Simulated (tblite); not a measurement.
# Ge$_{2}$H$_{3}$F: geometry relaxation

System: Ge$_{2}$H$_{3}$F, multiplicity 3.
Method: GFN2-xTB geometry optimisation, gas phase (tblite 0.8.0).

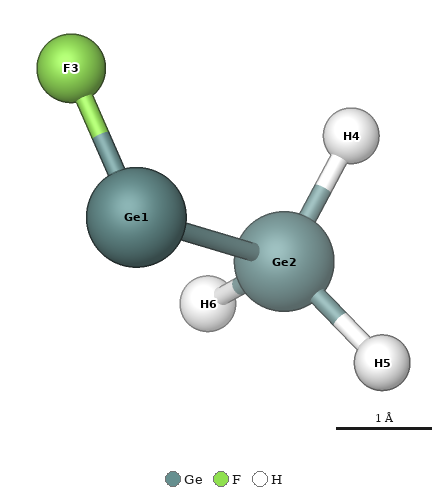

Fig. 1: The input geometry (ball-and-stick view, seen at a tilt; atoms are numbered from 1 in the order of the input). Sticks mark near contacts. Bond lengths as drawn: F–Ge 1.75 Å, Ge–Ge 2.43 Å and Ge–H 1.54 to 1.55 Å.

Input file
```
{"job": {"kind": "relax", "xc": "GFN2-xTB", "basis": "xTB"}, "charge": 0, "multiplicity": 3}
Ge     1.520285    -0.988087     0.033646
Ge    -0.700674    -0.012872    -0.001447
F      2.634567     0.357439    -0.004553
H     -0.651471     1.191735    -0.956369
H     -1.739915    -1.046916    -0.489335
H     -1.025694     0.510383     1.409045
```

The first line tells a small driver script what to run in tblite; the rest is the geometry in Å.

Hardware: 1 CPU thread, shared host.

Launched with:
```bash
OMP_NUM_THREADS=1 python <driver script> task.json out
```

The program's output
```
step      E/eV     max force
  0    -274.45628    1.558
  1    -274.51155    1.083
  2    -274.57512    0.479
  3    -274.58768    0.439
  4    -274.60293    0.455
  5    -274.62086    0.485
  6    -274.63657    0.329
  7    -274.64237    0.113
  8    -274.64323    0.086
  9    -274.64364    0.081
 10    -274.64429    0.086
 11    -274.64525    0.131
 12    -274.64677    0.195
 13    -274.64870    0.217
 14    -274.65070    0.175
 15    -274.65226    0.103
 16    -274.65297    0.069
 17    -274.65330    0.066
 18    -274.65366    0.061
 19    -274.65391    0.047
 20    -274.65410    0.046
 21    -274.65429    0.051
 22    -274.65451    0.046
 23    -274.65475    0.056
 24    -274.65502    0.080
 25    -274.65540    0.103
 26    -274.65599    0.119
 27    -274.65684    0.110
 28    -274.65765    0.075
 29    -274.65813    0.066
 30    -274.65839    0.055
 31    -274.65871    0.068
 32    -274.65928    0.085
 33    -274.66004    0.077
 34    -274.66065    0.045
 35    -274.66091    0.030
 36    -274.66098    0.024
 37    -274.66103    0.021
 38    -274.66114    0.030
 39    -274.66133    0.044
 40    -274.66163    0.045
 41    -274.66196    0.045
 42    -274.66219    0.032
 43    -274.66229    0.031
 44    -274.66234    0.022
 45    -274.66241    0.025
 46    -274.66254    0.035
 47    -274.66269    0.034
 48    -274.66280    0.020
 49    -274.66284    0.013
 50    -274.66286    0.012
 51    -274.66287    0.012
 52    -274.66291    0.020
 53    -274.66300    0.032
 54    -274.66315    0.040
 55    -274.66332    0.031
 56    -274.66340    0.012
 57    -274.66342    0.002
```

Trajectory as extended XYZ (Å, eV, eV/Å), 16 of the 30 frames kept, from step=0 to step=57
```
6
Properties=species:S:1:pos:R:3:forces:R:3 step=0 energy=-274.45628
Ge    1.5203   -0.9881    0.0336   -0.3060  -1.5270  -0.0330
Ge   -0.7007   -0.0129   -0.0014    0.1020   0.1030  -0.2130
F     2.6346    0.3574   -0.0046    0.6700   1.0940  -0.0280
H    -0.6515    1.1917   -0.9564   -0.2670  -0.0850   0.1990
H    -1.7399   -1.0469   -0.4893    0.1660   0.3590   0.2400
H    -1.0257    0.5104    1.4090   -0.3650   0.0560  -0.1650
6
Properties=species:S:1:pos:R:3:forces:R:3 step=4 energy=-274.60293
Ge    1.5360   -1.1092    0.0255    0.4200   0.1520  -0.0670
Ge   -0.6778   -0.0022   -0.0095    0.2240  -0.0160   0.1090
F     2.6635    0.4245   -0.0056   -0.3150  -0.3280   0.0160
H    -0.6862    1.1897   -0.9393   -0.1330   0.0890  -0.0230
H    -1.7257   -1.0073   -0.4623   -0.0080   0.0680   0.0630
H    -1.0727    0.5162    1.3821   -0.1890   0.0350  -0.0980
6
Properties=species:S:1:pos:R:3:forces:R:3 step=8 energy=-274.64323
Ge    1.6148   -1.1490    0.0087   -0.0430  -0.0100  -0.0410
Ge   -0.6292    0.0022    0.0020    0.0070   0.0080  -0.0270
F     2.6255    0.4045   -0.0032   -0.0080  -0.0110   0.0100
H    -0.7267    1.2027   -0.9330    0.0060   0.0060   0.0040
H    -1.7165   -0.9758   -0.4371    0.0720  -0.0460  -0.0020
H    -1.1308    0.5272    1.3535   -0.0350   0.0540   0.0560
6
Properties=species:S:1:pos:R:3:forces:R:3 step=12 energy=-274.64677
Ge    1.6011   -1.1504   -0.0094   -0.0240  -0.0390  -0.0360
Ge   -0.6254    0.0083    0.0023   -0.0400   0.0730   0.1760
F     2.6187    0.3955    0.0014    0.0110   0.0080   0.0110
H    -0.7258    1.2072   -0.9332   -0.0150   0.0150  -0.0130
H    -1.6873   -0.9956   -0.4381    0.0450  -0.0250   0.0020
H    -1.1441    0.5467    1.3680    0.0230  -0.0320  -0.1390
6
Properties=species:S:1:pos:R:3:forces:R:3 step=16 energy=-274.65297
Ge    1.5866   -1.1738   -0.0548   -0.0160   0.0520  -0.0120
Ge   -0.6167    0.0351    0.0318   -0.0180   0.0000  -0.0500
F     2.6026    0.3785    0.0132    0.0140  -0.0380   0.0170
H    -0.7373    1.2182   -0.9316   -0.0160  -0.0390   0.0280
H    -1.6180   -1.0268   -0.4307    0.0370   0.0400   0.0410
H    -1.1801    0.5804    1.3631   -0.0020  -0.0150  -0.0250
6
Properties=species:S:1:pos:R:3:forces:R:3 step=20 energy=-274.65410
Ge    1.5769   -1.1671   -0.0646   -0.0130  -0.0010  -0.0100
Ge   -0.6181    0.0396    0.0312    0.0350  -0.0020   0.0140
F     2.6053    0.3701    0.0187    0.0400   0.0020   0.0180
H    -0.7412    1.2147   -0.9288   -0.0270   0.0240  -0.0280
H    -1.6018   -1.0285   -0.4239   -0.0270  -0.0170   0.0070
H    -1.1840    0.5828    1.3584   -0.0060  -0.0060  -0.0010
6
Properties=species:S:1:pos:R:3:forces:R:3 step=24 energy=-274.65502
Ge    1.5695   -1.1631   -0.0771    0.0550   0.0010  -0.0070
Ge   -0.6106    0.0442    0.0313   -0.0740   0.0250  -0.0170
F     2.6199    0.3618    0.0299    0.0160  -0.0260   0.0150
H    -0.7559    1.2177   -0.9337   -0.0150   0.0030  -0.0110
H    -1.5943   -1.0320   -0.4130    0.0030  -0.0120  -0.0020
H    -1.1916    0.5831    1.3535    0.0140   0.0080   0.0210
6
Properties=species:S:1:pos:R:3:forces:R:3 step=28 energy=-274.65765
Ge    1.5669   -1.1431   -0.1149    0.0100  -0.0310  -0.0020
Ge   -0.6218    0.0659    0.0243   -0.0240  -0.0300  -0.0540
F     2.6782    0.3250    0.0723    0.0130   0.0120   0.0140
H    -0.8068    1.2298   -0.9577   -0.0430  -0.0410   0.0460
H    -1.5792   -1.0519   -0.3849    0.0310   0.0360  -0.0270
H    -1.2001    0.5861    1.3519    0.0120   0.0540   0.0240
6
Properties=species:S:1:pos:R:3:forces:R:3 step=30 energy=-274.65839
Ge    1.5693   -1.1445   -0.1279   -0.0110   0.0030   0.0050
Ge   -0.6247    0.0718    0.0214    0.0300  -0.0170   0.0290
F     2.6896    0.3153    0.0837    0.0040  -0.0010   0.0100
H    -0.8234    1.2309   -0.9595   -0.0470  -0.0200   0.0190
H    -1.5675   -1.0555   -0.3787   -0.0090   0.0010  -0.0480
H    -1.2062    0.5936    1.3520    0.0330   0.0340  -0.0160
6
Properties=species:S:1:pos:R:3:forces:R:3 step=34 energy=-274.66065
Ge    1.5734   -1.1373   -0.1502    0.0020   0.0340   0.0100
Ge   -0.6267    0.0763    0.0192    0.0150   0.0200   0.0310
F     2.7284    0.2907    0.1178   -0.0340  -0.0280   0.0040
H    -0.8852    1.2240   -0.9600   -0.0100   0.0140  -0.0290
H    -1.5562   -1.0606   -0.3841   -0.0070  -0.0180  -0.0050
H    -1.1967    0.6186    1.3482    0.0340  -0.0220  -0.0110
6
Properties=species:S:1:pos:R:3:forces:R:3 step=38 energy=-274.66114
Ge    1.5685   -1.1248   -0.1601   -0.0090  -0.0280   0.0000
Ge   -0.6290    0.0824    0.0171    0.0050   0.0040  -0.0200
F     2.7420    0.2758    0.1332   -0.0080   0.0190   0.0120
H    -0.9048    1.2254   -0.9678   -0.0130  -0.0010  -0.0040
H    -1.5498   -1.0668   -0.3794    0.0090   0.0100   0.0040
H    -1.1898    0.6197    1.3480    0.0160  -0.0040   0.0090
6
Properties=species:S:1:pos:R:3:forces:R:3 step=42 energy=-274.66219
Ge    1.5618   -1.1281   -0.1706    0.0030  -0.0100  -0.0060
Ge   -0.6233    0.0973    0.0033    0.0060   0.0040  -0.0050
F     2.7372    0.2619    0.1662   -0.0030   0.0110   0.0100
H    -0.9545    1.2265   -0.9839    0.0030   0.0100   0.0180
H    -1.5288   -1.0661   -0.3757   -0.0220  -0.0240   0.0040
H    -1.1554    0.6201    1.3517    0.0130   0.0080  -0.0220
6
Properties=species:S:1:pos:R:3:forces:R:3 step=46 energy=-274.66254
Ge    1.5651   -1.1332   -0.1613    0.0110   0.0120  -0.0060
Ge   -0.6225    0.0917    0.0001   -0.0140  -0.0230  -0.0220
F     2.7294    0.2730    0.1615   -0.0180  -0.0090   0.0060
H    -0.9453    1.2292   -0.9804    0.0050   0.0010   0.0120
H    -1.5430   -1.0652   -0.3781    0.0110   0.0100   0.0120
H    -1.1466    0.6162    1.3492    0.0060   0.0100  -0.0030
6
Properties=species:S:1:pos:R:3:forces:R:3 step=50 energy=-274.66286
Ge    1.5641   -1.1341   -0.1667    0.0010   0.0000  -0.0120
Ge   -0.6215    0.0919   -0.0110    0.0020   0.0000   0.0060
F     2.7208    0.2701    0.1787   -0.0020   0.0050   0.0080
H    -0.9621    1.2340   -0.9808    0.0060  -0.0090  -0.0050
H    -1.5400   -1.0692   -0.3733   -0.0070   0.0030   0.0010
H    -1.1243    0.6190    1.3441    0.0010   0.0020   0.0030
6
Properties=species:S:1:pos:R:3:forces:R:3 step=54 energy=-274.66315
Ge    1.5658   -1.1324   -0.1874   -0.0020   0.0030  -0.0050
Ge   -0.6203    0.0899   -0.0118    0.0150   0.0240   0.0250
F     2.7123    0.2695    0.1995    0.0020   0.0030   0.0040
H    -0.9676    1.2252   -0.9856    0.0060   0.0080  -0.0110
H    -1.5415   -1.0668   -0.3684   -0.0270  -0.0290  -0.0010
H    -1.1117    0.6263    1.3446    0.0070  -0.0100  -0.0120
6
Properties=species:S:1:pos:R:3:forces:R:3 step=57 energy=-274.66342
Ge    1.5684   -1.1289   -0.2037    0.0000   0.0000   0.0000
Ge   -0.6199    0.0851   -0.0151    0.0000   0.0010   0.0010
F     2.7013    0.2744    0.2189    0.0000   0.0000   0.0000
H    -0.9636    1.2208   -0.9917    0.0000   0.0010  -0.0010
H    -1.5560   -1.0668   -0.3605    0.0000  -0.0010   0.0000
H    -1.0931    0.6270    1.3430    0.0010  -0.0010  -0.0010
```

Summary

| quantity | value |
| --- | --- |
| outcome | converged |
| total energy | −274.6634 eV |
| wall time | 1.1 s |
| peak memory | 0.18 GiB |

Hardware used: one thread of Arm Neoverse N1. The machine was shared with other jobs.
